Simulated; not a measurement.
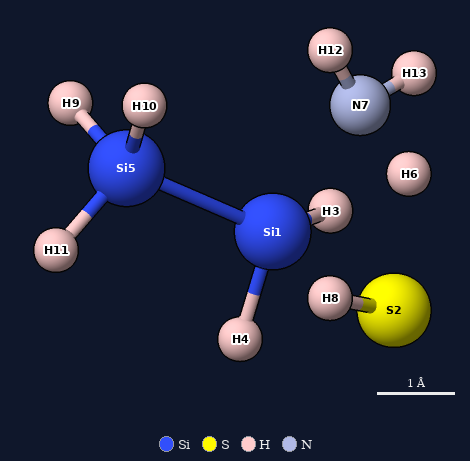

Figure 1. The input geometry (ball-and-stick view, seen at a tilt; atoms are numbered from 1 in the order of the input).

**Run report: Si$_{2}$NH$_{9}$S, geometry relaxation (part 1 of 2)**

System: Si$_{2}$NH$_{9}$S.
Method: RKS PBE-D4/def2-SVP.

The input holds or restrains some coordinates. It belongs to a series of runs on one base structure; here: pulled along the bonds that form and break, towards end B. Figures and captions count atoms from 1; the log counts them from 0 in places.

The input
```yaml
crystal:
  periodic: [false, false, false]
  atoms:
    - { symbol: Si, position_ang: [-0.9909, -0.2662, 0.2488] }
    - { symbol: S, position_ang: [0.1028, -2.3497, -0.6637] }
    - { symbol: H, position_ang: [-2.217, -0.0206, -0.5111] }
    - { symbol: H, position_ang: [-1.601, -1.137, 1.3099] }
    - { symbol: Si, position_ang: [0.5131, 0.9906, 1.4821] }
    - { symbol: H, position_ang: [0.3379, -0.9006, -1.6941] }
    - { symbol: "N", position_ang: [-0.0665, 0.3658, -1.5615] }
    - { symbol: H, position_ang: [1.2528, -2.1374, -0.0365] }
    - { symbol: H, position_ang: [-0.0568, 2.3166, 1.7254] }
    - { symbol: H, position_ang: [1.826, 1.2073, 0.8539] }
    - { symbol: H, position_ang: [0.801, 0.3973, 2.7921] }
    - { symbol: H, position_ang: [0.7495, 0.9648, -1.5829] }
    - { symbol: H, position_ang: [-0.6511, 0.5691, -2.3622] }
basis:
  gaussian: { orbitals: def2-SVP }
hamiltonian:
  xc: pbe
  dispersion: d4
relax:
  f_tol: 0.15
  max_steps: 25
  restrain:
    - { distance: [0, 6], at: 1.82, k: 30.0 }
    - { distance: [5, 1], at: 1.36, k: 30.0 }
    - { distance: [0, 1], at: 3.46, k: 30.0 }
    - { distance: [5, 6], at: 2.32, k: 30.0 }
output:
  orbitals: {}
```

Machine: 2 threads of Arm Neoverse V2, 24 GiB of memory available, shared host.

Launch command:
```bash
dft run input.yaml --threads 2 --pin off --max-ram 3072MiB --backend cpu --events-out ev --progress --plain --runs-dir out
```

The program's output
```
The last accepted step is kept in [file] (removed where the run ends without a failure and the disk answers)
Engine: dft, aarch64-unknown-linux-gnu
Functional definition: PBE
  parameter kappa = 0.804
  parameter beta = 0.06672455060314922
  exchange = pbe_x(kappa = kappa, mu = beta*pi^2/3)
  correlation = pbe_c(beta = beta)
1291 factors; their error is unknown
mean field evaluation 1: about -28194.3711 eV, gradient 5.7e1 eV
mean field evaluation 2: about -28165.9208 eV, gradient 1.1e2 eV
mean field evaluation 4: about -28201.1426 eV, gradient 1.0e1 eV
mean field evaluation 8: about -28201.4881 eV, gradient 1.6e-1 eV
mean field evaluation 16: about -28201.3925 eV, gradient 3.7e-4 eV
mean field -28201.39252980 eV, -1036.3820598799 hartree, gradient 3.2e-5 eV, S^2 0.000000; 0 other end points of the search recorded, 0 dependent functions left out
the calculation of the forces begins
reference -28201.39256861 eV, -1036.3820613060 hartree; 30, 30 occupied and 83, 83 virtual orbitals, 1291 factors
relax step   1: F+E_penalty+E_count = -28201.71927623 eV  Δ(F+E_penalty+E_count) = +0.000e0 eV  max|allowed force component| = 2.817e0 eV/Å  E_restraint = 31.91824410 eV  max|allowed force component, restraints' pulls added| = 3.620e1 eV/Å  Δτ_max = 0.0000 Å  (28 SCF iters, accepted)
  distance Si 0 - N 6 = 2.1286 Å
  distance H 5 - S 1 = 1.7936 Å
  distance Si 0 - S 1 = 2.5238 Å
  distance H 5 - N 6 = 1.3360 Å
these checks for a lower state are left out or cut short: starts, cluster_reference, orbital_swaps, neighbouring_geometries, increment
1291 factors; their error is unknown
mean field -28200.59620150 eV, -1036.3527953546 hartree, gradient 1.4e-5 eV, S^2 0.000000; 0 other end points of the search recorded, 0 dependent functions left out
[... from here on the field's lines of each further geometry are left out, up to the last ...]
relax step   2: F+E_penalty+E_count = -28200.91844436 eV  Δ(F+E_penalty+E_count) = +8.008e-1 eV  max|allowed force component| = 1.698e0 eV/Å  E_restraint = 14.92053719 eV  max|allowed force component, restraints' pulls added| = 2.584e1 eV/Å  Δτ_max = 0.1949 Å  (35 SCF iters, accepted)
relax step   3: F+E_penalty+E_count = -28200.78888981 eV  Δ(F+E_penalty+E_count) = +1.296e-1 eV  max|allowed force component| = 1.854e0 eV/Å  E_restraint = 4.78642010 eV  max|allowed force component, restraints' pulls added| = 1.374e1 eV/Å  Δτ_max = 0.1949 Å  (35 SCF iters, accepted)
relax step   4: F+E_penalty+E_count = -28201.09174430 eV  Δ(F+E_penalty+E_count) = -3.029e-1 eV  max|allowed force component| = 1.707e0 eV/Å  E_restraint = 0.21364204 eV  max|allowed force component, restraints' pulls added| = 2.985e0 eV/Å  Δτ_max = 0.1945 Å  (33 SCF iters, accepted)
relax step   5: F+E_penalty+E_count = -28201.79393598 eV  Δ(F+E_penalty+E_count) = -7.022e-1 eV  max|allowed force component| = 8.655e-1 eV/Å  E_restraint = 0.00602039 eV  max|allowed force component, restraints' pulls added| = 8.655e-1 eV/Å  Δτ_max = 0.1947 Å  (28 SCF iters, accepted)
relax step   6: F+E_penalty+E_count = -28202.18207830 eV  Δ(F+E_penalty+E_count) = -3.881e-1 eV  max|allowed force component| = 7.137e-1 eV/Å  E_restraint = 0.00360147 eV  max|allowed force component, restraints' pulls added| = 7.137e-1 eV/Å  Δτ_max = 0.1999 Å  (28 SCF iters, accepted)
relax step   7: F+E_penalty+E_count = -28202.48927553 eV  Δ(F+E_penalty+E_count) = -3.072e-1 eV  max|allowed force component| = 6.534e-1 eV/Å  E_restraint = 0.01382548 eV  max|allowed force component, restraints' pulls added| = 5.906e-1 eV/Å  Δτ_max = 0.1922 Å  (28 SCF iters, accepted)
relax step   8: F+E_penalty+E_count = -28202.67793021 eV  Δ(F+E_penalty+E_count) = -1.887e-1 eV  max|allowed force component| = 7.261e-1 eV/Å  E_restraint = 0.01844827 eV  max|allowed force component, restraints' pulls added| = 4.274e-1 eV/Å  Δτ_max = 0.1999 Å  (27 SCF iters, accepted)
relax step   9: F+E_penalty+E_count = -28202.76890217 eV  Δ(F+E_penalty+E_count) = -9.097e-2 eV  max|allowed force component| = 6.351e-1 eV/Å  E_restraint = 0.01823082 eV  max|allowed force component, restraints' pulls added| = 1.705e-1 eV/Å  Δτ_max = 0.2000 Å  (27 SCF iters, accepted)
relax step  10: F+E_penalty+E_count = -28202.80802923 eV  Δ(F+E_penalty+E_count) = -3.913e-2 eV  max|allowed force component| = 7.055e-1 eV/Å  E_restraint = 0.02071846 eV  max|allowed force component, restraints' pulls added| = 2.139e-1 eV/Å  Δτ_max = 0.2000 Å  (27 SCF iters, accepted)
relax step  11: F+E_penalty+E_count = -28202.84920102 eV  Δ(F+E_penalty+E_count) = -4.117e-2 eV  max|allowed force component| = 7.159e-1 eV/Å  E_restraint = 0.02604939 eV  max|allowed force component, restraints' pulls added| = 8.711e-1 eV/Å  Δτ_max = 0.1952 Å  (27 SCF iters, accepted)
relax step  12: F+E_penalty+E_count = -28202.89066072 eV  Δ(F+E_penalty+E_count) = -4.146e-2 eV  max|allowed force component| = 7.346e-1 eV/Å  E_restraint = 0.02410251 eV  max|allowed force component, restraints' pulls added| = 1.226e0 eV/Å  Δτ_max = 0.1950 Å  (27 SCF iters, accepted)
relax step  13: F+E_penalty+E_count = -28202.93653576 eV  Δ(F+E_penalty+E_count) = -4.588e-2 eV  max|allowed force component| = 7.791e-1 eV/Å  E_restraint = 0.01534832 eV  max|allowed force component, restraints' pulls added| = 1.045e0 eV/Å  Δτ_max = 0.1904 Å  (27 SCF iters, accepted)
relax step  14: F+E_penalty+E_count = -28202.98161932 eV  Δ(F+E_penalty+E_count) = -4.508e-2 eV  max|allowed force component| = 6.140e-1 eV/Å  E_restraint = 0.01227287 eV  max|allowed force component, restraints' pulls added| = 8.254e-1 eV/Å  Δτ_max = 0.2000 Å  (26 SCF iters, accepted)
relax step  15: F+E_penalty+E_count = -28203.01370855 eV  Δ(F+E_penalty+E_count) = -3.209e-2 eV  max|allowed force component| = 6.847e-1 eV/Å  E_restraint = 0.01218608 eV  max|allowed force component, restraints' pulls added| = 7.803e-1 eV/Å  Δτ_max = 0.1918 Å  (27 SCF iters, accepted)
relax step  16: F+E_penalty+E_count = -28203.05408466 eV  Δ(F+E_penalty+E_count) = -4.038e-2 eV  max|allowed force component| = 7.730e-1 eV/Å  E_restraint = 0.00776775 eV  max|allowed force component, restraints' pulls added| = 2.933e-1 eV/Å  Δτ_max = 0.2000 Å  (25 SCF iters, accepted)
relax step  17: F+E_penalty+E_count = -28203.06360152 eV  Δ(F+E_penalty+E_count) = -9.517e-3 eV  max|allowed force component| = 4.417e-1 eV/Å  E_restraint = 0.00563148 eV  max|allowed force component, restraints' pulls added| = 2.957e-1 eV/Å  Δτ_max = 0.1109 Å  (27 SCF iters, accepted)
relax step  18: F+E_penalty+E_count = -28203.07338137 eV  Δ(F+E_penalty+E_count) = -9.780e-3 eV  max|allowed force component| = 5.329e-1 eV/Å  E_restraint = 0.00547833 eV  max|allowed force component, restraints' pulls added| = 1.800e-1 eV/Å  Δτ_max = 0.0709 Å  (27 SCF iters, accepted)
relax step  19: F+E_penalty+E_count = -28203.07578646 eV  Δ(F+E_penalty+E_count) = -2.405e-3 eV  max|allowed force component| = 5.411e-1 eV/Å  E_restraint = 0.00665038 eV  max|allowed force component, restraints' pulls added| = 1.532e-1 eV/Å  Δτ_max = 0.1651 Å  (26 SCF iters, accepted)
the calculation of the forces begins
reference -28202.76736623 eV, -1036.4325841866 hartree; 30, 30 occupied and 83, 83 virtual orbitals, 1291 factors
relax step  20: F+E_penalty+E_count = -28203.07928891 eV  Δ(F+E_penalty+E_count) = -3.502e-3 eV  max|allowed force component| = 5.630e-1 eV/Å  E_restraint = 0.00586751 eV  max|allowed force component, restraints' pulls added| = 2.789e-2 eV/Å  Δτ_max = 0.0833 Å  (27 SCF iters, accepted)
  distance Si 0 - N 6 = 1.8021 Å
  distance H 5 - S 1 = 1.3644 Å
  distance Si 0 - S 1 = 3.4650 Å
  distance H 5 - N 6 = 2.3148 Å
1291 factors; their error is unknown
mean field evaluation 160: about -28202.0579 eV, gradient 1.6e1 eV
```

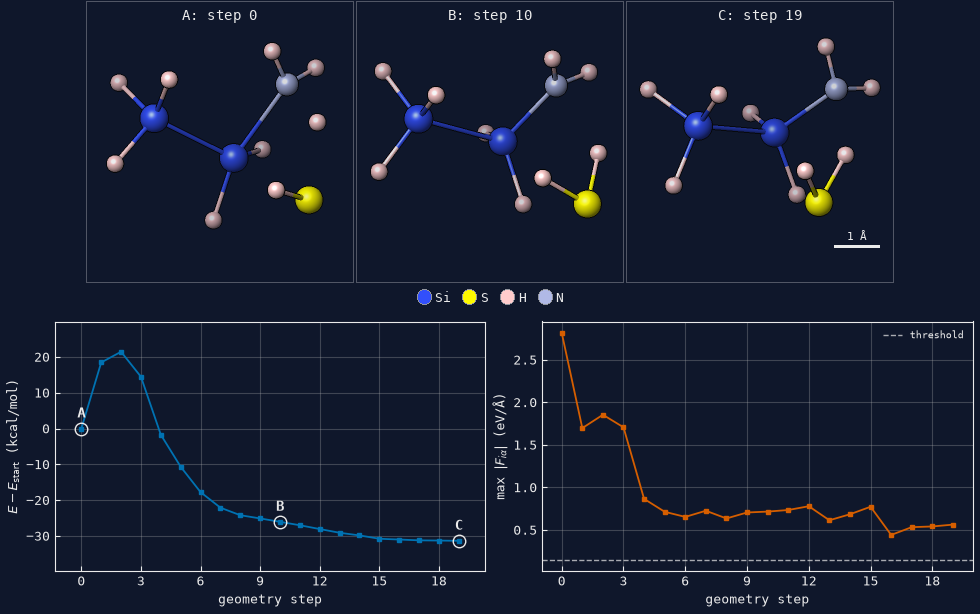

Figure 2. Frames of the restrained relaxation (ball-and-stick view, seen at a tilt) above the curves, on which the letters mark them (the first geometry is step 0 here and step 1 in the log).

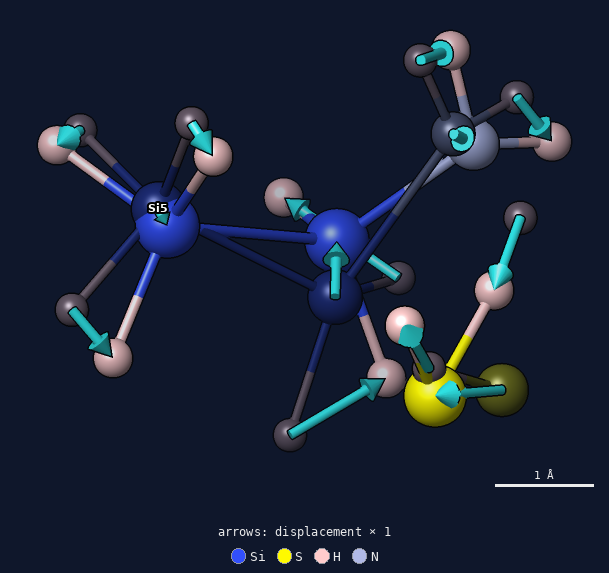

Figure 3. Start (faint) and end (solid) with the displacements as teal arrows, at true length (ball-and-stick view, seen at a tilt). The two geometries are laid on each other by the best rigid fit. After 19 geometry steps the energy has fallen by 31.4 kcal/mol. The largest force component goes from 2.8 to 0.56 eV/Å. The largest move after the best rigid fit is that of H3, 1.51 Å. Largest moves by element: H 1.51 Å, S 1.12 Å, Si 0.72 Å, N 0.46 Å. Among the contacts that change: S2–H6 1.794 → 1.364 Å, Si1–N7 2.129 → 1.802 Å, Si1–H3 1.463 → 1.517 Å, Si5–H9 1.464 → 1.511 Å. New bonds form: S2–H6 (1.79 → 1.36 Å). Among the angles that change: H4–Si1–N7 161.7° → 106.8°, H3–Si1–N7 82.7° → 113.6°, H3–Si1–Si5 136.9° → 108.5°. (Atoms are counted from 1 in the order of the input.)

```
mean field -28202.76732526 eV, -1036.4325826809 hartree, gradient 2.1e-5 eV, S^2 0.000000; 1 other end points of the search recorded, 0 dependent functions left out
the calculation of the forces begins
reference -28202.76736623 eV, -1036.4325841866 hartree; 30, 30 occupied and 83, 83 virtual orbitals, 1291 factors
Total energy: -28203.07932988 eV, -1036.4440486392 hartree
Atom 0 at    -1.222839     0.335877    -0.065565 Å, force     0.131937     0.118244    -0.495162 eV/Å
Atom 1 at     0.970383    -2.345754     0.002557 Å, force     0.114699    -0.206595     0.108721 eV/Å
Atom 2 at    -2.315873     1.372621     0.109105 Å, force    -0.004910     0.001986    -0.012202 eV/Å
Atom 3 at    -1.870216    -1.004886     0.142338 Å, force    -0.003783    -0.009222    -0.008062 eV/Å
Atom 4 at     0.488042     0.782460     1.493307 Å, force    -0.010032    -0.005449     0.012384 eV/Å
Atom 5 at     0.691712    -1.558354    -1.076327 Å, force    -0.117394     0.206899    -0.159041 eV/Å
Atom 6 at    -0.503103     0.317705    -1.717607 Å, force    -0.147209    -0.135151     0.562978 eV/Å
Atom 7 at     2.272729    -1.953012     0.013041 Å, force     0.017324     0.003790     0.001994 eV/Å
Atom 8 at     0.290496     2.172206     2.052955 Å, force     0.004535     0.009222     0.007234 eV/Å
Atom 9 at     1.840845     0.764075     0.832164 Å, force     0.008122     0.000406    -0.005447 eV/Å
Atom 10 at     0.464755    -0.184011     2.643757 Å, force     0.004050     0.007006     0.000017 eV/Å
Atom 11 at     0.066220     1.138665    -1.950166 Å, force     0.004646     0.004974    -0.001479 eV/Å
Atom 12 at    -1.173351     0.162409    -2.479358 Å, force    -0.001985     0.003890    -0.011935 eV/Å
Dipole moment:     0.053627     0.242781    -0.413020 e Å
```

Trajectory as extended XYZ (Å, eV, eV/Å), 17 of the 20 frames kept, from step=1 to step=20
```
13
Properties=species:S:1:pos:R:3:forces:R:3 step=1 energy=-28201.71928
Si   -0.9909   -0.2662    0.2488    0.8253  -1.4907  -0.7436
S     0.1028   -2.3497   -0.6637   -1.0539   0.1426  -0.2094
H    -2.2170   -0.0206   -0.5111   -0.8366   0.5044  -0.2445
H    -1.6010   -1.1370    1.3099   -0.0984  -0.1482   0.5412
Si    0.5131    0.9906    1.4821   -0.1728   0.0032   0.0235
H     0.3379   -0.9006   -1.6941   -0.8080   2.2961   0.3662
N    -0.0665    0.3658   -1.5615    1.0136  -2.8172   0.0370
H     1.2528   -2.1374   -0.0365    0.8346   0.1857   0.5090
H    -0.0568    2.3166    1.7254   -0.3098   0.8111   0.1379
H     1.8260    1.2073    0.8539    0.5478   0.0492  -0.5029
H     0.8010    0.3973    2.7921    0.0218  -0.3907   0.6363
H     0.7495    0.9648   -1.5829    0.5937   0.5387  -0.0216
H    -0.6511    0.5691   -2.3622   -0.5573   0.3157  -0.5292
13
Properties=species:S:1:pos:R:3:forces:R:3 step=2 energy=-28200.91844
Si   -1.0348   -0.1201    0.2609    0.9831  -1.6976  -1.2619
S     0.1876   -2.4452   -0.7792   -0.4222   0.8926  -0.6264
H    -2.2349   -0.0112   -0.5186   -1.5121   0.6919  -0.3694
H    -1.5978   -1.1295    1.3076    0.3552   0.1325  -0.1701
Si    0.5155    0.9965    1.4864    0.1718   0.4936   0.3763
H     0.3664   -1.0903   -1.6595   -0.5757   0.1877   0.9492
N    -0.1301    0.4618   -1.4929    0.5507  -1.6185   0.3489
H     1.2600   -2.1359   -0.0322    0.4704   0.1065   0.2466
H    -0.0596    2.3247    1.7270   -0.1954   0.8042   0.2074
H     1.8308    1.2077    0.8490    0.4068   0.0065  -0.4669
H     0.8010    0.3935    2.7980   -0.0241  -0.3633   0.5436
H     0.7524    0.9727   -1.5820    0.1614   0.2005   0.1793
H    -0.6567    0.5753   -2.3643   -0.3700   0.1632   0.0435
13
Properties=species:S:1:pos:R:3:forces:R:3 step=3 energy=-28200.78889
Si   -1.0660    0.0026    0.2544    1.0663  -1.5786  -1.5414
S     0.2582   -2.5219   -0.8679    0.1932   0.8543  -0.5949
H    -2.2588   -0.0012   -0.5236   -1.8543   0.6933  -0.4376
H    -1.5883   -1.1245    1.2975    0.6311   0.4198  -0.6495
Si    0.5197    1.0062    1.4932    0.3081   0.7529   0.5712
H     0.4045   -1.2807   -1.6418   -0.2652  -0.8788   0.8475
N    -0.1976    0.5766   -1.4227    0.1120  -0.3541   0.3119
H     1.2626   -2.1353   -0.0316    0.0407  -0.0257  -0.0460
H    -0.0609    2.3351    1.7305   -0.0736   0.8196   0.3015
H     1.8347    1.2075    0.8435    0.3264  -0.0009  -0.4329
H     0.8003    0.3893    2.8040   -0.0494  -0.3357   0.4618
H     0.7513    0.9714   -1.5772   -0.3049  -0.2820   0.4512
H    -0.6597    0.5748   -2.3581   -0.1303  -0.0840   0.7571
13
Properties=species:S:1:pos:R:3:forces:R:3 step=5 energy=-28201.79394
Si   -1.0970    0.0888    0.1671    0.1511  -0.2938  -0.5360
S     0.4622   -2.7434   -1.0150    0.3655   0.0311   0.3260
H    -2.4567    0.1831   -0.4793   -0.2792   0.5875   0.4155
H    -1.4493   -1.1115    1.1351    0.5026  -0.0192  -0.8655
Si    0.4950    1.1147    1.5436   -0.2079   0.3997   0.2104
H     0.4454   -1.5391   -1.6492   -0.0728   0.0924  -0.1096
N    -0.2635    0.6443   -1.3423    0.1047  -0.4909  -0.3695
H     1.2642   -2.1833   -0.0440   -0.2015  -0.2750  -0.2293
H    -0.0114    2.4897    1.8299    0.1856   0.3348   0.2366
H     1.8113    1.2186    0.8089   -0.0697   0.0089  -0.0717
H     0.7634    0.3749    2.8243   -0.0772  -0.0072   0.0532
H     0.7251    0.9024   -1.4974   -0.2177  -0.2582   0.5231
H    -0.6887    0.5606   -2.2815   -0.1833  -0.1103   0.4168
```

Cost: the PBE-D4/def2-SVP relaxation behind this (13 atoms in its input) took 41 s (wall time) on 2 threads of Arm Neoverse V2. The machine was shared, and the program was a development build.
